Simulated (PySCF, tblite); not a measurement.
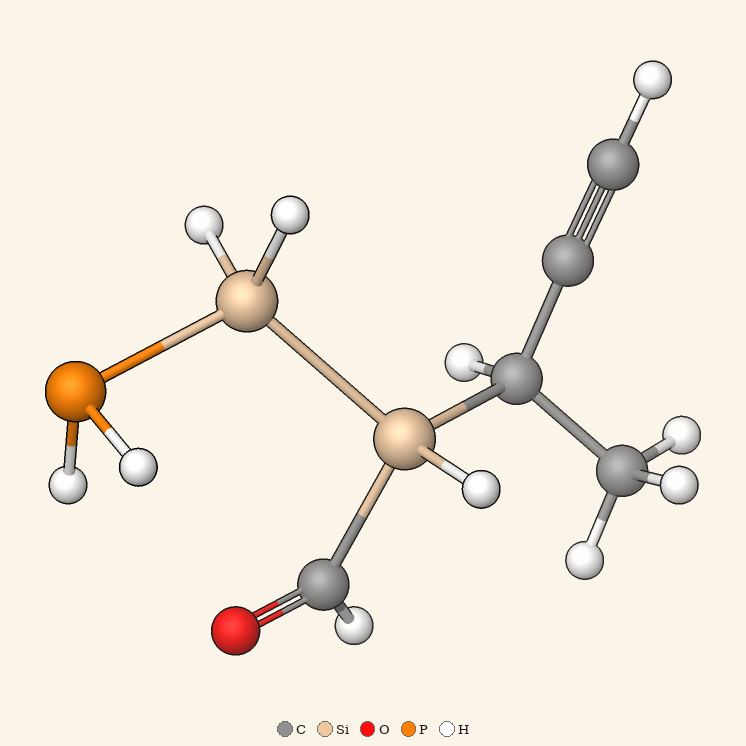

Ball-and-stick drawing of a structure. Double and triple bonds are drawn as two and three sticks.

The computed structure is the end point of a GFN2-xTB optimisation. A GFN2-xTB frequency run at this geometry shows a minimum.

Which formula does it have?

C5H11OPSi2, 20 atoms: 5 carbon, 11 hydrogen, 1 oxygen, 1 phosphorus and 2 silicon.

What is its SMILES?

C#C[C@@H](C)[Si@H](C=O)[SiH2]P

Which point group does it belong to?

C1.

How many bonds of each kind are drawn?

6 C–H, 3 C–C, 3 Si–H, 2 C–Si, 2 P–H, 1 C–O, 1 Si–Si, 1 P–Si.

Name functional groups in it.

Among them: alkyne, Si–H bond.

The parts below concern this one geometry. Atoms keep their numbers from picture to picture.

## Geometry

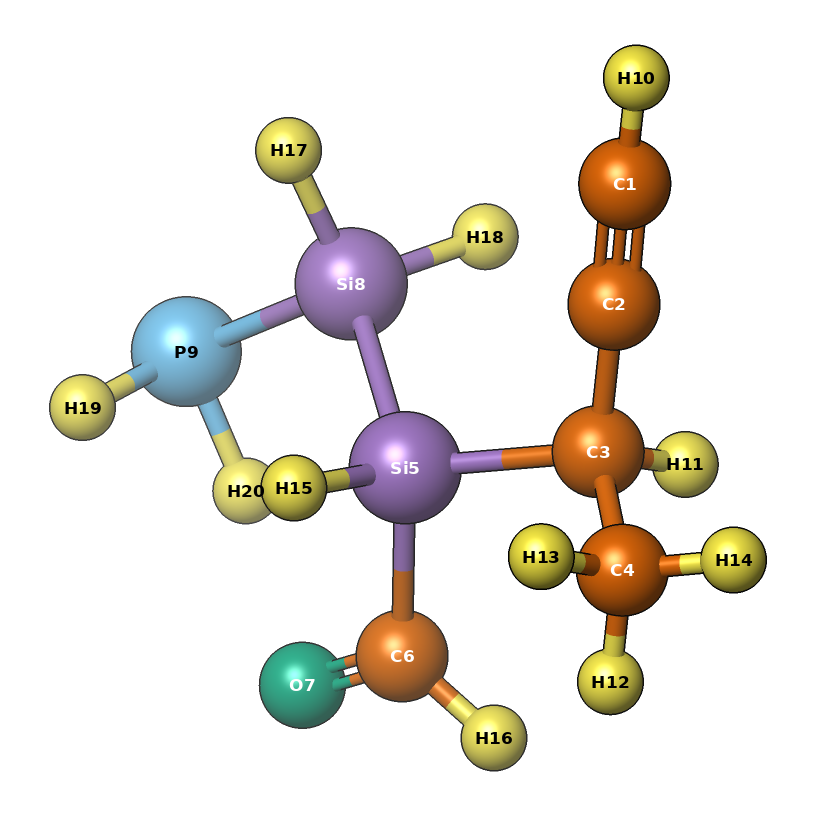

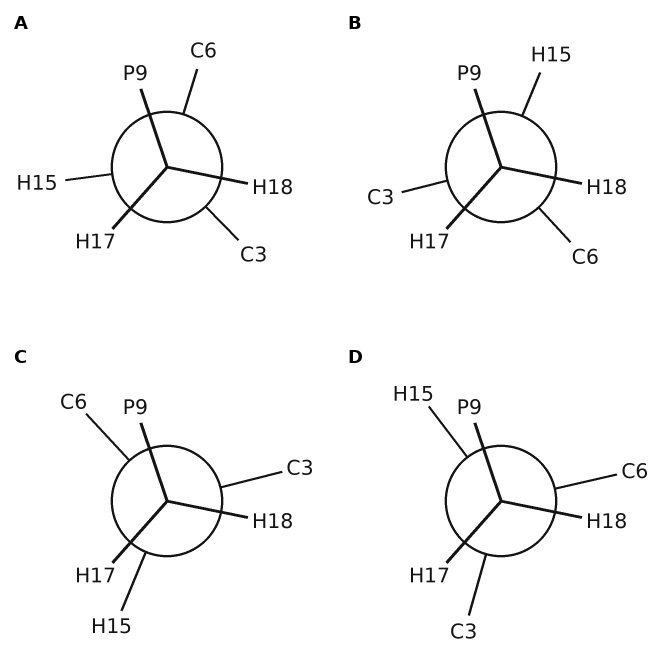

Depth is shown by fading: the farther an atom, the more it takes the colour of the background. Bonds that would overlap in a projection are set slightly apart. A GFN2-xTB frequency run at this geometry shows a minimum.

Which Newman projection shows the view along Si8–Si5, with Si8 in front?

A. The torsion angle P9–Si8–Si5–C3 is 154°, antiperiplanar (anti).

## Charges

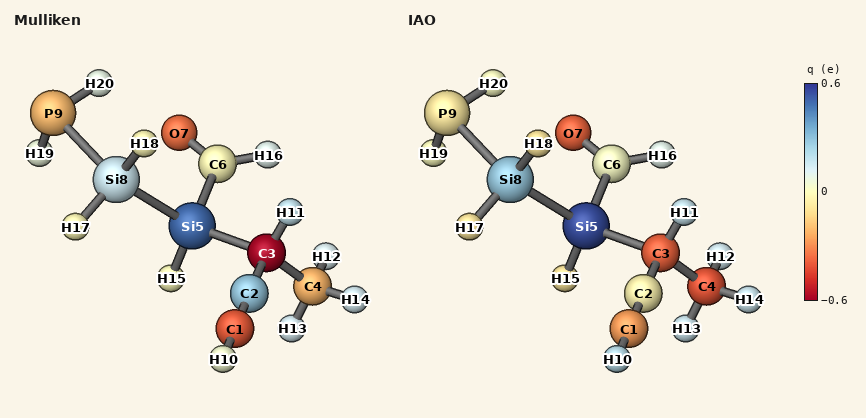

Atomic charges of one calculation by 2 schemes, on one colour scale. A GFN2-xTB frequency run at this geometry shows a minimum. Level of theory: PBE0/pcSseg-1 (PySCF 2.14.0).

On which atom do the schemes disagree most?

On C2 (from −0.03 to 0.28 e).

List the charges (e), one line for each set of equivalent atoms.

```json
{"atom": "C1", "Mulliken": "−0.38", "IAO": "−0.26"}
{"atom": "C2", "Mulliken": "0.28", "IAO": "−0.03"}
{"atom": "C3", "Mulliken": "−0.58", "IAO": "−0.37"}
{"atom": "C4", "Mulliken": "−0.21", "IAO": "−0.40"}
{"atom": "Si5", "Mulliken": "0.50", "IAO": "0.55"}
{"atom": "C6", "Mulliken": "−0.02", "IAO": "0.02"}
{"atom": "O7", "Mulliken": "−0.34", "IAO": "−0.37"}
{"atom": "Si8", "Mulliken": "0.15", "IAO": "0.28"}
{"atom": "P9", "Mulliken": "−0.20", "IAO": "−0.07"}
{"atom": "H10", "Mulliken": "0.04", "IAO": "0.20"}
{"atom": "H11", "Mulliken": "0.18", "IAO": "0.17"}
{"atom": "H12", "Mulliken": "0.12", "IAO": "0.14"}
{"atom": "H13", "Mulliken": "0.13", "IAO": "0.15"}
{"atom": "H14", "Mulliken": "0.14", "IAO": "0.15"}
{"atom": "H15", "Mulliken": "0.00", "IAO": "−0.08"}
{"atom": "H16", "Mulliken": "0.10", "IAO": "0.10"}
{"atom": "H17", "Mulliken": "−0.02", "IAO": "−0.08"}
{"atom": "H18", "Mulliken": "−0.02", "IAO": "−0.09"}
{"atom": "H19", "Mulliken": "0.06", "IAO": "0.00"}
{"atom": "H20", "Mulliken": "0.08", "IAO": "0.01"}
```

## NMR shielding

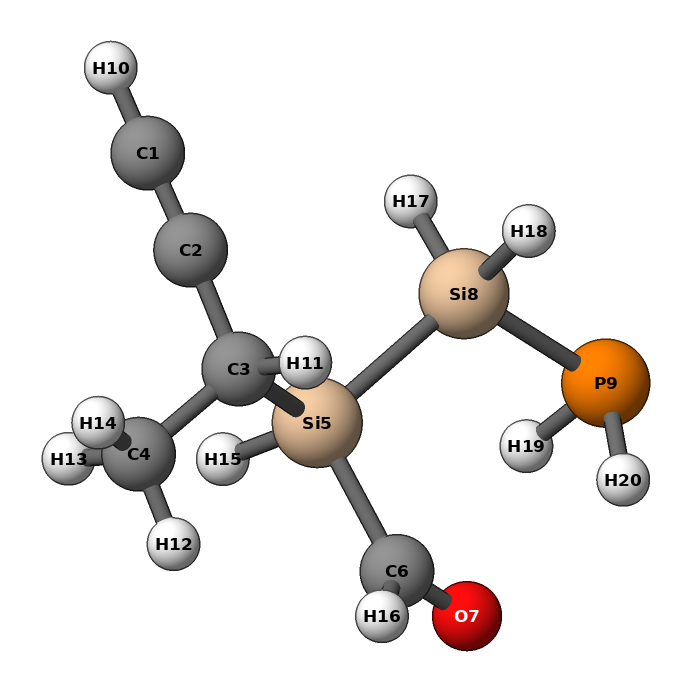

A GFN2-xTB frequency run at this geometry shows a minimum. Method: GIAO PBE0/pcSseg-1 NMR shielding, non-relativistic, gas phase (PySCF 2.14.0). Principal shieldings σ11 ≤ σ22 ≤ σ33, span Ω = σ33 − σ11, skew κ = 3(σiso − σ22)/Ω.

Give the shielding tensors of the O atoms.

```
atom      σ11     σ22    σ33    σiso       Ω      κ
  O7  −1757.0  −547.9  402.2  −634.3  2159.2  −0.12
```

Shieldings and span in ppm.

## Dipole moment

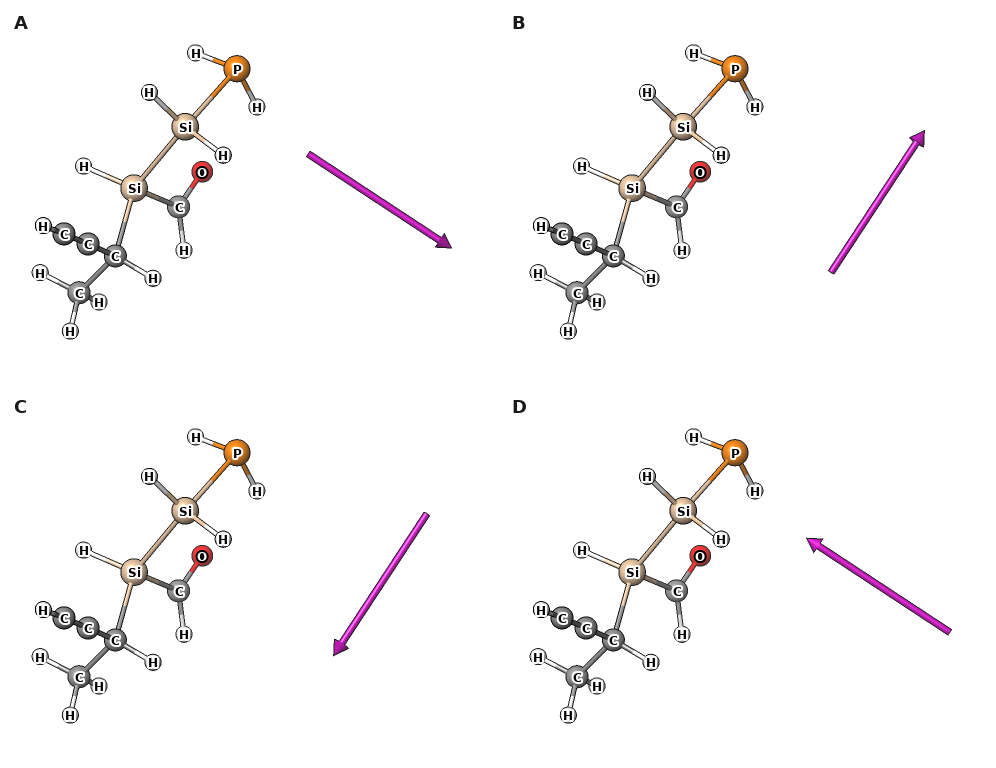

The same molecule four times, each with an arrow. A GFN2-xTB frequency run at this geometry shows a minimum. Level of theory: PBE0/pcSseg-1, gas phase (PySCF 2.14.0).

Which arrow points along the dipole moment, from the negative to the positive end?

C. The dipole moment is 2.85 D.

Mulliken values depend strongly on the basis set and can even reverse the polarity of a bond. The geometry is semi-empirical. Around P, Si such bond lengths and angles can be off by a tenth of an ångström or more and by several degrees, and values that hang on the shape move with them.

Wall times with 20 atoms in the input: PBE0/pcSseg-1 NMR shielding in PySCF, 97 s, on one thread of Arm Neoverse N1. The times give a sense of scale. The hosts were shared, so the times are rough.
